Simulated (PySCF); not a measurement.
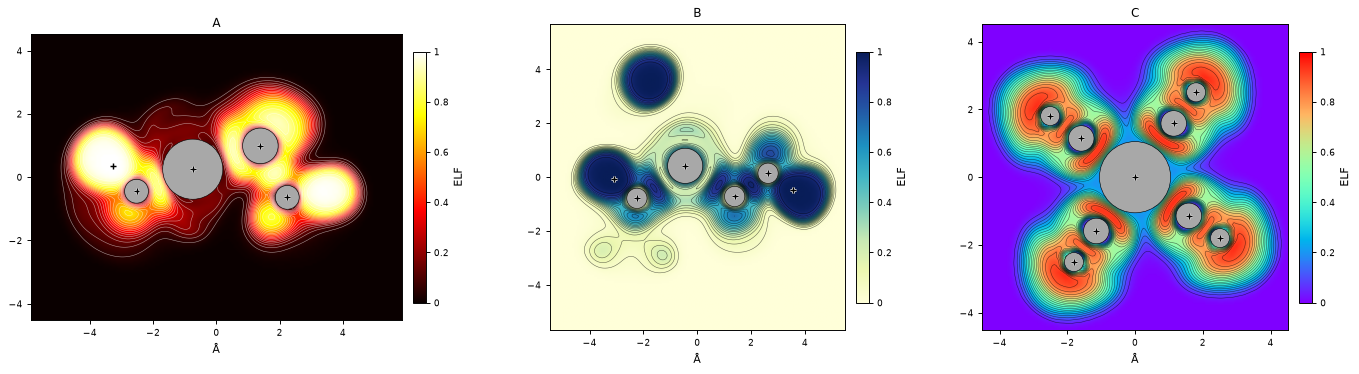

The electron localisation function of 3 systems, each on a plane through atoms (crosses mark nuclei in the plane; grey discs cover the cores).

Method: CAM-B3LYP/def2-SVPD, SCF density, gas phase, scalar-relativistic core potentials on the heavy atoms in PySCF 2.14.0.

System 1: C$_{4}$Br$_{2}$O$_{4}$Ru (trans-RuBr2(CO)4), the plane of atoms C6, Ru1 and C8. Geometry: PBE0-D3(BJ)/def2-SVP; core potentials replace the inner electrons of Ru.

```xyz
11

Ru    0.0075   -0.0074    0.0033
Br    0.0850   -0.0076    2.5411
Br   -0.0665   -0.0057   -2.5344
C     1.9628   -0.0196   -0.0489
O     3.0931   -0.0262   -0.0777
C    -1.9479    0.0040    0.0476
O    -3.0786    0.0104    0.0665
C     0.0204    1.9480    0.0031
O     0.0327    3.0787    0.0008
C    -0.0027   -1.9648    0.0102
O    -0.0077   -3.0953    0.0193
```

System 2: C$_{6}$H$_{15}$ISn (SnEt3I), the plane of atoms Sn1, C9 and H12. Geometry: PBE0-D3(BJ)/def2-SVP; core potentials replace the inner electrons of Sn and I.

```xyz
23

Sn   -0.0543   -0.1129   -0.0441
C     0.0462   -0.4246    2.0928
C    -1.3198   -0.5880    2.7419
H     0.5925    0.4380    2.5108
H     0.6784   -1.3112    2.2567
H    -1.2329   -0.7552    3.8282
H    -1.9522    0.3031    2.6008
H    -1.8669   -1.4456    2.3196
C     1.8672   -0.1128   -1.0339
C     2.6661   -1.3863   -0.8047
H     2.4101    0.7785   -0.6769
H     1.6621    0.0465   -2.1044
H     3.6235   -1.3652   -1.3507
H     2.9037   -1.5365    0.2606
H     2.1129   -2.2761   -1.1443
C    -1.3329    1.5384   -0.6000
C    -1.5710    1.6471   -2.0983
H    -0.8678    2.4527   -0.1946
H    -2.2782    1.3939   -0.0532
H    -2.2501    2.4819   -2.3384
H    -0.6352    1.8211   -2.6528
H    -2.0237    0.7279   -2.5018
I    -1.3202   -2.3251   -1.0350
```

System 3: C$_{5}$H$_{11}$CuS (Cu(THT)Me), the plane of atoms Cu1, S2 and C6. Geometry: PBE0-D3(BJ)/def2-SVP.

```xyz
18

Cu   -0.2855    1.3314   -1.3877
S    -0.2806    1.3184    0.8735
C     1.2930    0.3991    1.1748
C     0.8923   -0.9962    1.6407
C    -0.4139   -1.3520    0.9413
C    -1.3354   -0.1616    1.1408
H     1.8811    0.9528    1.9193
H     1.8529    0.3764    0.2299
H     1.6918   -1.7214    1.4251
H     0.7367   -0.9945    2.7321
H    -0.2385   -1.4986   -0.1378
H    -0.8624   -2.2749    1.3410
H    -2.1695   -0.1218    0.4275
H    -1.7386   -0.1166    2.1640
C    -0.2716    1.2326   -3.2966
H    -1.2957    1.2379   -3.7103
H     0.2236    0.3148   -3.6606
H     0.2639    2.0911   -3.7393
```

### Match each panel to its system.

Panel A is system 3, C$_{5}$H$_{11}$CuS: the plane holds Cu, S, C and H. C–S (1.84 Å): the ELF peaks at about 0.95 between the atoms (localised, covalent bonding). Panel B is system 2, C$_{6}$H$_{15}$ISn: the plane holds Sn, C and H. C–C (1.52 Å): the ELF peaks at about 0.95 between the atoms (a covalent bond). Panel C is system 1, C$_{4}$Br$_{2}$O$_{4}$Ru: the plane holds Ru, C and O. C–O (1.13 Å): the ELF peaks at about 0.85 between the atoms (a multiple bond).

Time and hardware: 3 timed runs behind this (TDDFT CAM-B3LYP/def2-SVPD; inputs of 11 to 23 atoms) needed 95 s to 5.3 min of wall time each, on one thread of Intel Xeon 6975P-C. The hosts were shared, so the times are rough.
